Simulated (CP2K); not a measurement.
# C2H2ClSi (SMILES [C]#C[SiH2]Cl): GFN1-xTB

What is the vertical electron affinity of C2H2ClSi at GFN1-xTB? 

Program for the calculation: CP2K 2026.2.

3 further runs of the same task are left out: 2 that didn't finish, 1 set aside as unsound or not needed.

## Step 1: The structure to begin with

C2H2ClSi has 6 atoms, charge 0, and is taken as a doublet. As SMILES, `[C]#C[SiH2]Cl`. The coordinates come from a PBE0-D4/def2-TZVP relaxation.

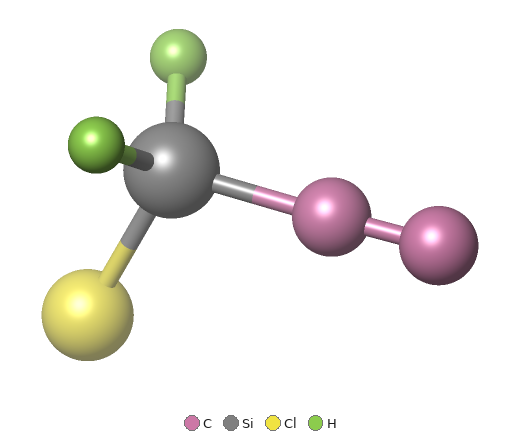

Viewed from a chosen angle; carbon pink, silicon grey, chlorine yellow, hydrogen green.

## Step 2: A single-point energy at GFN1-xTB

Input file job.inp:

```
&GLOBAL
  PROJECT job
  RUN_TYPE ENERGY
  PRINT_LEVEL MEDIUM
&END GLOBAL

&FORCE_EVAL
  METHOD QS
  &DFT
    CHARGE 0
    MULTIPLICITY 2
    SPIN_POLARIZED T
    &QS
      METHOD XTB
      EPS_DEFAULT 1.0E-10
      &XTB
        GFN_TYPE TBLITE
        &TBLITE
          METHOD GFN1
        &END TBLITE
        CHECK_ATOMIC_CHARGES F
      &END XTB
    &END QS
    &POISSON
      PERIODIC NONE
      POISSON_SOLVER ANALYTIC
    &END POISSON
    &SCF
      SCF_GUESS ATOMIC
      EPS_SCF 1.0E-07
      MAX_SCF 150
      ADDED_MOS 8
      &DIAGONALIZATION
        ALGORITHM STANDARD
      &END DIAGONALIZATION
      &MIXING
        METHOD DIRECT_P_MIXING
        ALPHA 0.4
      &END MIXING
    &END SCF
    &PRINT
      &MOMENTS
        PERIODIC F
        REFERENCE COM
        MAX_MOMENT 1
      &END MOMENTS
      &MO ON
        ENERGIES T
        OCCUPATION_NUMBERS T
        NDIGITS 6
        &EACH
          QS_SCF 0
        &END EACH
        ADD_LAST NUMERIC
      &END MO
      &HIRSHFELD OFF
      &END HIRSHFELD
    &END PRINT
  &END DFT
  &SUBSYS
    &CELL
      ABC [angstrom] 14.8 15.6 14.4
      PERIODIC NONE
    &END CELL
    &COORD
      UNIT bohr
      C      1.6410382    -3.8913240     2.1512642
      C      0.8938405    -1.9857242     1.1243870
      Si    -0.1600598     0.9172731    -0.3892836
      Cl    -3.3930033     0.2176964    -2.3884248
      H      1.8131922     1.7967516    -2.1573113
      H     -0.7156393     2.8245736     1.5720632
    &END COORD
    &TOPOLOGY
      &CENTER_COORDINATES
      &END CENTER_COORDINATES
    &END TOPOLOGY
  &END SUBSYS
&END FORCE_EVAL
```

Launch:

```sh
$ OMP_NUM_THREADS=1 cp2k.psmp job.inp > job.out
```

Log (excerpt; [...] marks lines left out):

```text
CP2K| version string:                                       CP2K version 2026.2
[...]
 GLOBAL| Method name                                                        CP2K
[...]
 GLOBAL| Run type                                                         ENERGY
[...]
                             - Atoms:                                          6
[...]
                             - Spherical basis functions:                     30
[...]
 Number of electrons:                                                         11
[...]
  *** SCF run converged in    16 steps ***
[...]
  Fermi energy:                                                -0.41199709137174
[...]
 TB_DIPOLE| Moment [Debye]          0.20088503       0.44351890       0.01427055
 TB_DIPOLE| Derivative [a.u.]       0.00000000       0.00000000       0.00000000
[...]
 ENERGY| Total FORCE_EVAL ( QS ) energy [hartree]            -11.323284874103743
[...]
```

Wall time 0.49 s (1 thread of Arm Neoverse N1, shared host); peak memory 0.14 GiB.

## Step 3: The singlet anion

Input file mol.inp:

```
&FORCE_EVAL
  METHOD QS
  &DFT
    CHARGE -1
    MULTIPLICITY 1
    ! Quickstep
    &QS
      METHOD XTB
      EPS_DEFAULT 1.0E-10
      &XTB
        GFN_TYPE TBLITE
        &TBLITE
          METHOD GFN1
        &END
        CHECK_ATOMIC_CHARGES F
      &END
    &END
    ! cluster boundary conditions
    &POISSON
      PERIODIC NONE
      POISSON_SOLVER ANALYTIC
    &END
    &SCF
      SCF_GUESS ATOMIC
      EPS_SCF 1.0E-07
      MAX_SCF 150
      ADDED_MOS 8
      &DIAGONALIZATION
        ALGORITHM STANDARD
      &END
      &MIXING
        METHOD DIRECT_P_MIXING
        ALPHA 0.4
      &END
      &SMEAR ON
        METHOD FERMI_DIRAC
        ELECTRONIC_TEMPERATURE [K] 300
      &END
    &END
    ! extra output
    &PRINT
      &MOMENTS
        PERIODIC F
        REFERENCE COM
        MAX_MOMENT 1
      &END
      &MO ON
        ENERGIES T
        OCCUPATION_NUMBERS T
        NDIGITS 6
        &EACH
          QS_SCF 0
        &END
        ADD_LAST NUMERIC
      &END
      &HIRSHFELD OFF
      &END
    &END
  &END
  ! atoms, cell and kinds
  &SUBSYS
    &CELL
      ABC [angstrom] 14.8 15.6 14.4
      PERIODIC NONE
    &END
    &COORD
      UNIT bohr
      C      1.6410382    -3.8913240     2.1512642
      C      0.8938405    -1.9857242     1.1243870
      Si    -0.1600598     0.9172731    -0.3892836
      Cl    -3.3930033     0.2176964    -2.3884248
      H      1.8131922     1.7967516    -2.1573113
      H     -0.7156393     2.8245736     1.5720632
    &END
    &TOPOLOGY
      &CENTER_COORDINATES
      &END
    &END
  &END
&END

&GLOBAL
  PROJECT_NAME mol
  RUN_TYPE ENERGY
  PRINT_LEVEL MEDIUM
&END
```

Launch:

```sh
$ OMP_NUM_THREADS=1 cp2k.psmp -i mol.inp > mol.out 2>&1
```

Log (excerpt; [...] marks lines left out):

```text
CP2K| version string:                                       CP2K version 2026.2
[...]
 GLOBAL| Method name                                                        CP2K
[...]
 GLOBAL| Run type                                                         ENERGY
[...]
                             - Atoms:                                          6
[...]
                             - Spherical basis functions:                     30
[...]
 Number of electrons:                                                         22
[...]
  *** SCF run converged in    14 steps ***
[...]
  Fermi energy:                                                -0.05781200876299
[...]
 TB_DIPOLE| Moment [Debye]         -3.30305110       3.49343301      -3.19743515
 TB_DIPOLE| Derivative [a.u.]       0.00000000       0.00000000       0.00000000
[...]
 ENERGY| Total FORCE_EVAL ( QS ) energy [hartree]            -11.588649598786596
[...]
```

It took 0.47 s on 1 thread of Arm Neoverse N1, shared host; peak memory 0.14 GiB.

## Step 4: What came out

Level: GFN1-xTB.

```
                                                   quantity         value
                             doublet C2H2ClSi: total energy  -11.32328 Eh
doublet C2H2ClSi: dipole moment (from atomic charges alone)        0.49 D
       doublet C2H2ClSi: HOMO energy (highest over α and β)     -11.77 eV
        doublet C2H2ClSi: LUMO energy (lowest over α and β)     -10.65 eV
                                singlet anion: total energy  -11.58865 Eh
                                 singlet anion: HOMO energy      -3.93 eV
                                 singlet anion: LUMO energy      -0.68 eV
                               singlet anion: HOMO–LUMO gap       3.25 eV
          vertical electron affinity (to the singlet anion)      7.221 eV
```

**Reading.** At fixed nuclei the extra electron is bound by 7.22 eV (697 kJ/mol). A minimal valence basis can't be trusted even for the sign of an electron affinity. No empirical shift is applied, and without it xTB methods put this difference several eV too high. The dipole (doublet C2H2ClSi) comes from point charges on the atoms alone, without atomic dipoles, so it is partial.
